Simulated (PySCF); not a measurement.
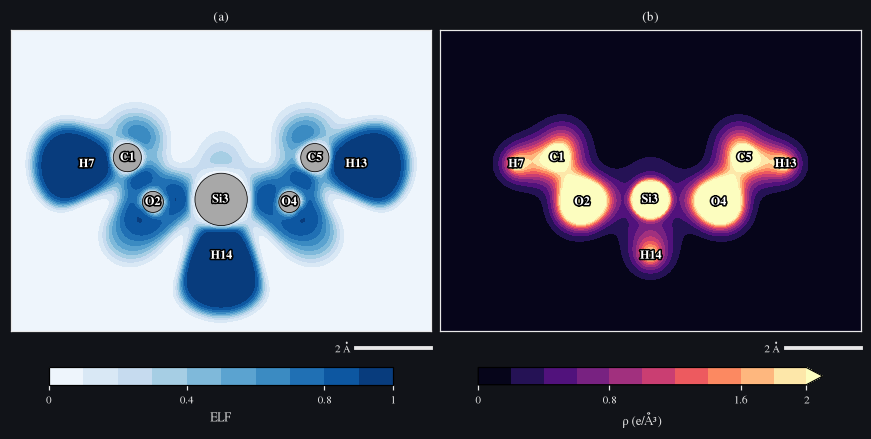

*C2H9O2Si (charge −1). (a) electron localisation function; (b) total electron density on the plane of atoms O4, C5 and H13. Grey discs cover the atomic cores in the ELF map.*

Geometry: PBE0-D3(BJ)/ma-def2-SVP.

Method: DFT single point, gas phase, functional wB97X (PySCF 2.14.0, density-fitted response routines).

The calculation's input:

```
{"job": {"kind": "sp", "xc": "wB97X", "basis": "ma-def2-SVP", "d3": "d3bj", "grid": 2}, "charge": -1, "multiplicity": 1}
C      2.475239     0.417555     0.231688
O      1.908837    -0.677195    -0.360082
Si     0.090826    -0.817735    -0.329899
O     -1.714284    -1.076520    -0.364740
C     -2.503717    -0.126134     0.222033
H      2.139809     1.383544    -0.221372
H      3.582150     0.390475     0.143326
H      2.240762     0.496633     1.322291
H      0.076201    -0.703024     1.197260
H     -0.058678     0.543049    -1.015879
H     -2.292637     0.006860     1.312143
H     -2.383029     0.887099    -0.235816
H     -3.578862    -0.390760     0.133895
H      0.236011    -2.118180    -1.069542
```

Launched as:

```sh
OMP_NUM_THREADS=1 python redox_run.py task.json out
```

**Describe what can be read from this map.**

- The plane passes through C, O, Si and H nuclei.
- C–O (1.37 Å): the density is about 2.3 e/Å³ at the midpoint, with its minimum of 2 e/Å³ about 0.5 Å from C; the ELF peaks at about 0.90 between the atoms (a shared but strongly polarised pair).
- Si–O (1.82 Å): the density is about 0.77 e/Å³ at the midpoint; the ELF peaks at about 0.90 between the atoms (a shared but strongly polarised pair).
- C–H (1.11 Å): ρ at the midpoint is about 1.9 e/Å³; the ELF climbs to about 1 towards the hydrogen, as it does in any bond to H; a covalent bond by its length.
- Si–H (1.50 Å): the density is about 0.74 e/Å³ at the midpoint; the ELF climbs to about 1 towards the hydrogen.
- The ELF also peaks beside O2 and O4, away from the bonds: lone-pair regions.

The PySCF run behind this (14 atoms in its input) took 8.7 s of wall time on one thread of Arm Neoverse V1, with a peak memory of 0.74 GiB. The host was shared, so the time is rough.
